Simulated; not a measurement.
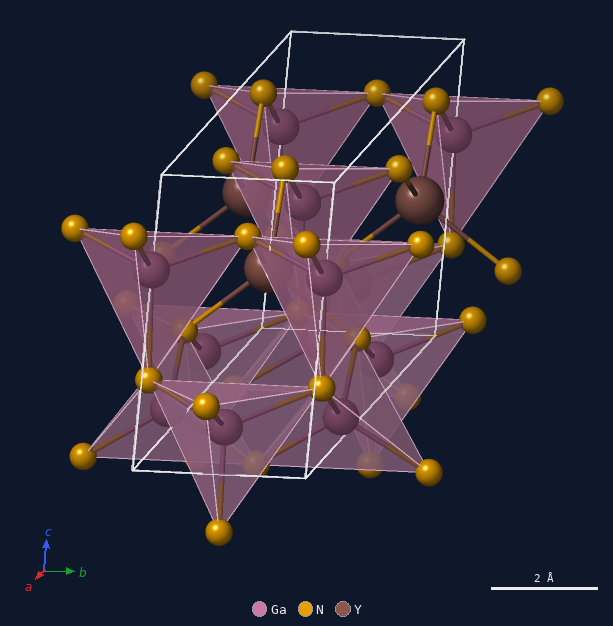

This polyhedral model is shown slightly off an axis. Thin lines show the conventional unit cell, with boundary atoms drawn in all their periodic places. Some atoms of the next cells are drawn as well.

YGa3N4, space group Cm (No. 8), a = 12.177 Å, b = 3.335 Å, c = 5.794 Å, α = 90.00°, β = 117.94°, γ = 90.00°. Starting structure: a structure type filled with these elements by a generator (whether the compound takes this form wasn't checked). Earlier steps of the study may have refined or changed the cell and positions. It was run through an electronic-structure code as a DFT input.

This one geometry was computed with an electronic-structure code (DFT, plane waves, PAW) at five levels of theory: HSE06, r2SCAN, PBE with spin-orbit coupling, PBE0 and PBE. It was relaxed beforehand with r2SCAN.

> Which level gives the highest pressure at this volume, and what does that say about its equilibrium volume?

Highest: PBE with spin-orbit coupling (4.3 GPa) and PBE (4.3 GPa), which points to the largest equilibrium volume. Lowest, with the smallest volume: HSE06 (-0.4 GPa) and PBE0 (-0.5 GPa). Levels within 0.5 GPa of each other can't be told apart.

> How does the band gap change with the level of theory?

PBE with spin-orbit coupling: a gap of 1.34 eV, indirect; PBE: a gap of 1.34 eV, indirect; r2SCAN: a gap of 1.72 eV, indirect; HSE06: a gap of 2.51 eV, indirect; PBE0: a gap of 3.20 eV, indirect.

> Collect the results in a table.

| level | cutoff (eV) | k-mesh of the run's cell | gap (eV) | pressure (GPa) |
| --- | --- | --- | --- | --- |
| HSE06 | 420 | 4×4×4 | 2.51 | -0.4 |
| r2SCAN | 500 | 8×8×6 | 1.72 | 0.0 |
| PBE with spin-orbit coupling | 420 | 8×8×6 | 1.34 | 4.3 |
| PBE0 | 420 | 4×4×4 | 3.20 | -0.5 |
| PBE | 420 | 8×8×6 | 1.34 | 4.3 |

Gaps are taken on the k-mesh, the band path or extra points of each run.

Time and hardware: 5 timed runs behind this (inputs of 8 atoms) took 20 s to 2.5 min of wall time each (median 2.4 min), on 4 threads of Arm Neoverse V1. For example: PBE band structure, 20 s; r2SCAN single point, 30 s; PBE0 single point, 2.4 min; HSE06 single point, 2.5 min. Launch command: `dft run input.yaml --threads 4 --pin off --max-ram 6451MiB --backend cpu --events-out ev --progress --plain --runs-dir out`. The times give a sense of scale, and aren't a controlled comparison. The hosts were shared, so the times are rough. The program was a development build.
